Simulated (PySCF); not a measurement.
EPR calculation, with input and output: C$_{5}$H$_{8}$N

C$_{5}$H$_{8}$N, multiplicity 2, SMILES [N]=C1CCCC1, computed with UKS B3LYP, pcH-1 on C H N, non-relativistic, mean-field spin-orbit, GIAO (PySCF 2.14.0).

It belongs to a series of runs on one base structure; here: H removed from N.

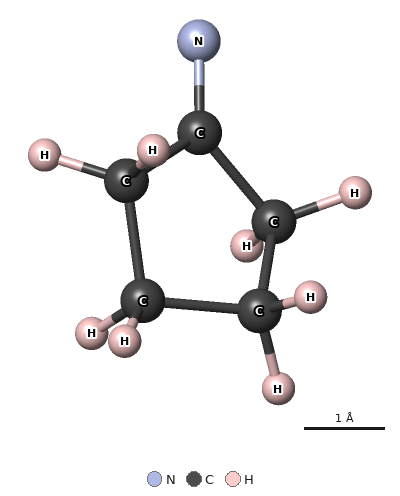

*The input geometry (ball-and-stick view, seen at a tilt).*

Bond lengths as drawn: C–C 1.52 to 1.53 Å, C–H 1.09 Å and C–N 1.22 Å.

### Input file
```
{"job": {"kind": "epr", "basis": "pcH-1"}, "charge": 0, "multiplicity": 2}
N      1.106250     2.279647     0.487424
C      0.583555     1.203362     0.257124
C      1.300864    -0.133535     0.060454
C      0.200980    -1.186956     0.121442
C     -1.005480    -0.471812    -0.481177
C     -0.914483     0.930981     0.108265
H      2.083491    -0.260568     0.806575
H      1.766533    -0.101504    -0.926952
H      0.472023    -2.092521    -0.420745
H     -0.003963    -1.455188     1.159540
H     -0.909061    -0.428341    -1.567693
H     -1.950595    -0.956615    -0.238161
H     -1.345564     0.970341     1.111032
H     -1.385227     1.702237    -0.499295
```

The first line tells a small driver script what to run in PySCF; the rest is the geometry in Å.

Command:
```bash
OMP_NUM_THREADS=1 python <driver script> task.json out
```

### Output
```
UKS, coarse grid
  cycle   1  E = -250.01204230  |g| = 2.90e-01
  cycle   2  E = -249.98621771  |g| = 4.02e-01
  cycle   3  E = -250.05808539  |g| = 9.04e-02
  cycle   4  E = -250.06066244  |g| = 5.25e-02
  cycle   5  E = -250.06199069  |g| = 8.02e-03
  cycle   6  E = -250.06204452  |g| = 3.98e-03
  cycle   7  E = -250.06206025  |g| = 1.69e-03
  cycle   8  E = -250.06206676  |g| = 6.89e-04
UKS, final grid
  cycle   1  E = -250.06202179  |g| = 6.49e-04
  cycle   2  E = -250.06202183  |g| = 1.02e-03
  cycle   3  E = -250.06202231  |g| = 2.45e-04
  cycle   4  E = -250.06202240  |g| = 1.76e-04
  cycle   5  E = -250.06202246  |g| = 2.86e-05
  cycle   6  E = -250.06202246  |g| = 7.71e-06
E = -250.06202246 Eh   <S^2> = 0.7581 (exact 0.7500)
g shifts (ppm)      1          2          3
  rmc          -220       -220       -220
  gc             61         -6          2
  oz_so        -769        129       2894
  total        -928        -97       2676
hyperfine (MHz)  atom isotope    a_iso     a_fc   dipolar eigenvalues
    0   14N      21.21      21.21    -44.76    -35.10     79.86
    1   13C     -64.24     -64.24    -16.87     -0.16     17.04
    2   13C      84.56      84.56    -12.07    -11.54     23.61
    3   13C      -2.76      -2.76     -1.55     -1.00      2.56
    4   13C      -2.77      -2.77     -1.55     -1.00      2.55
    5   13C      84.54      84.54    -12.07    -11.54     23.61
    6    1H     -12.75     -12.75     -7.41     -2.06      9.47
    7    1H     -14.26     -14.26     -6.44     -1.82      8.26
    8    1H      12.09      12.09     -1.81     -0.55      2.36
    9    1H      -0.14      -0.14     -1.61     -1.25      2.85
   10    1H      -0.14      -0.14     -1.61     -1.25      2.85
   11    1H      12.08      12.08     -1.81     -0.55      2.36
   12    1H     -14.24     -14.24     -6.43     -1.82      8.25
   13    1H     -12.74     -12.74     -7.41     -2.06      9.47
```

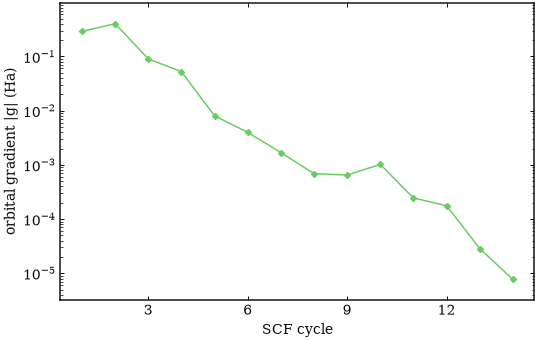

*Convergence of the self-consistent field: orbital gradient |g| against the SCF cycle.*

All cycles printed in the log are drawn one after another.

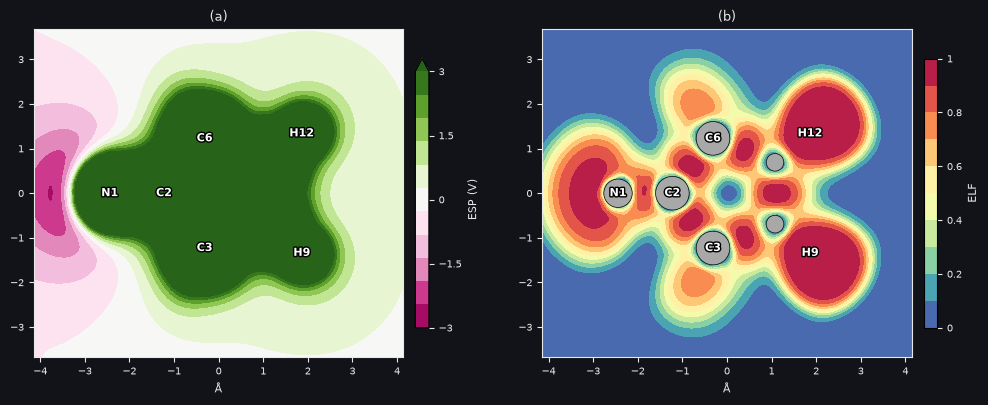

*(a) molecular electrostatic potential; (b) ELF on the plane of atoms C3, C2 and C6. Grey discs, where drawn, cover atomic cores.*

Atoms in the plane: N, C and H. C–N (1.22 Å): the ELF peaks at about 0.90 between the atoms (a multiple bond by its length, whose ELF region spreads away from the axis). C–C (1.53 Å): the ELF peaks at about 0.95 between the atoms, which marks a shared electron pair.

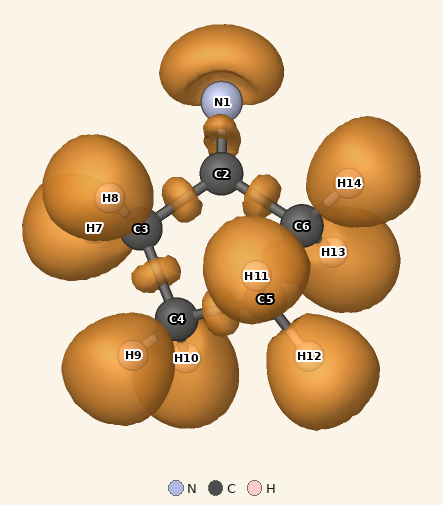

*Isosurface of the electron localisation function at 0.85 (orange), seen at a tilt. Core shells and regions of very low density are left out.*

Profiles from the grid: C–N (1.22 Å): the ELF peaks at about 0.90 between the atoms; a multiple bond by its length, whose ELF region spreads away from the axis. C–C (1.52 Å): the ELF peaks at about 0.95 between the atoms, which marks localised, shared-pair bonding.

### Key numbers

```tsv
quantity	value
outcome	converged
total energy	−250.062022 hartree
⟨S²⟩	0.758
isotropic g	2.0029
hardware	1 CPU thread, shared host
wall time	37 s
peak memory	0.85 GiB
```

Hardware: one thread of Arm Neoverse V1. The machine was shared with other jobs.
